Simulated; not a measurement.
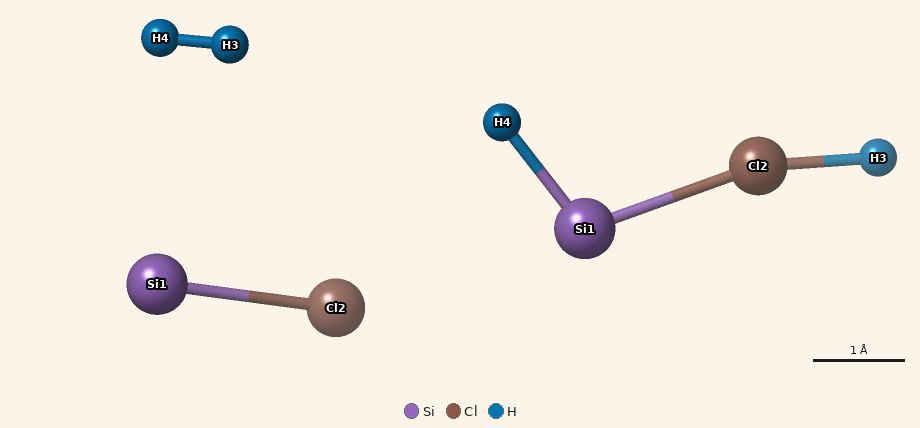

Two geometries of SiH2Cl (multiplicity 2), drawn at one scale. One is the start of a relaxation, the other its converged end. A ball-and-stick model, seen face on.

The calculation used UKS PBE-D4/def2-SVP. Set-up: force threshold 0.03 eV/Å; at most 250 steps.

**Which one is relaxed?**

The left one is the relaxed one. Over 36 accepted moves (43 points after the start) the energy falls by 2.830 eV. The largest force component goes from 5.2 to 0.018 eV/Å. The line search rejected the trial steps at points 7, 11, 13, 16, 22, 24, 32 of the run, counted from 0. The forces were under the threshold at step 12 (counted from 0), but the run went on from there. The atom that moves furthest after the best rigid fit is H3 (2.47 Å). Largest moves by element: H 2.47 Å, Cl 1.67 Å, Si 0.71 Å. Among the contacts that change: H3–H4 4.196 → 0.771 Å, Cl2–H3 1.330 → 3.232 Å, Si1–H4 1.487 → 2.715 Å, Si1–Cl2 2.053 → 2.110 Å. New bonds form, among them: H3–H4 (4.20 → 0.77 Å). Bonds break, among them: Cl2–H3 (1.33 → 3.23 Å), Si1–H4 (1.49 → 2.71 Å).

Cost: the run behind this (4 atoms in its input) needed 35 s on 2 threads of Arm Neoverse V1. The command was `dft run in.yaml --threads 2 --pin off --events-out ev --progress --plain --max-ram 4352MiB`. The host was shared, so the time is rough. The program was a development build.
